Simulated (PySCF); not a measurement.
**Single-point calculation, with input and output: C₅H₇ (charge +1)**

System: C₅H₇, charge +1.
Method: PBE/STO-3G, RKS (PySCF 2.14.0).

The geometry is that of the parent species in another charge or spin state. The geometry comes from this level: GFN2-xTB.

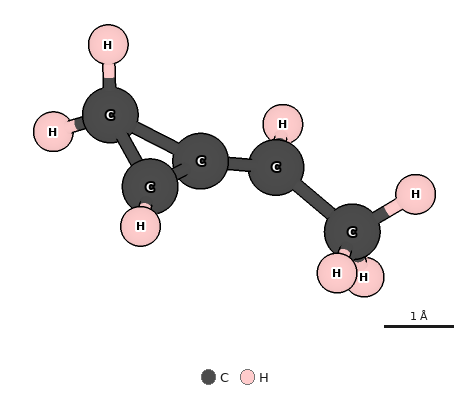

*The structure (ball-and-stick view, seen at a tilt).*

Key numbers:

```json
{"quantity": "outcome", "value": "converged"}
{"quantity": "total energy", "value": "−191.751537 hartree"}
{"quantity": "basis functions", "value": "32"}
{"quantity": "HOMO", "value": "−12.44 eV"}
{"quantity": "LUMO", "value": "−9.68 eV"}
{"quantity": "hardware", "value": "1 thread of Intel Xeon (Sapphire Rapids), 16 GiB of memory available, shared host"}
{"quantity": "wall time", "value": "5.7 s"}
{"quantity": "peak memory", "value": "0.26 GiB"}
```

Notes:

The record of the run, not the program, notes: dipole of an ion depends on the origin.

The input (job.py):
```python
from pyscf import gto, dft

molecule = gto.Mole()
molecule.atom = '''
C       -1.501600      -0.999580       0.779980
C       -0.363620      -0.045080       0.886270
C        0.415660       0.289950      -0.160910
C        0.755190       0.198910      -1.469770
C        1.583600       1.099600      -0.634440
H       -2.439520      -0.504930       1.039970
H       -1.580260      -1.395230      -0.229470
H       -1.371710      -1.828830       1.477180
H       -0.172360       0.390200       1.856480
H        0.600040      -0.182030      -2.446720
H        1.483710       2.176810      -0.740690
H        2.590860       0.800220      -0.357880
'''
molecule.basis = 'sto-3g'
molecule.max_memory = 1860
molecule.charge = 1
molecule.verbose = 3
molecule.build()

mf = dft.RKS(molecule)
mf.xc = 'pbe'
mf.grids.level = 4
mf.conv_tol = 1e-10
mf.kernel()
if not mf.converged:
    mf = mf.newton().run(mf.mo_coeff, mf.mo_occ)

energy = mf.e_tot
print('E(%s) = %.9f' % ('PBE', energy))
```

Launched with:
```bash
OMP_NUM_THREADS=1 python job.py
```

Log:
```
converged SCF energy = -191.751536842938
E(PBE) = -191.751536843
```

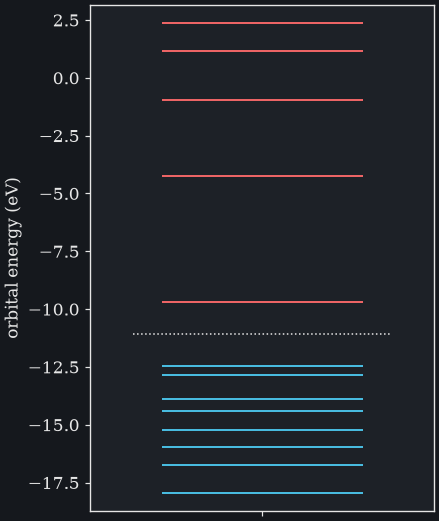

*Orbital energies near the frontier; the dotted line parts filled from empty levels, and levels within 0.02 eV of each other stand side by side.*

Highest filled −12.44 eV, lowest empty −9.68 eV, 2.76 eV apart.
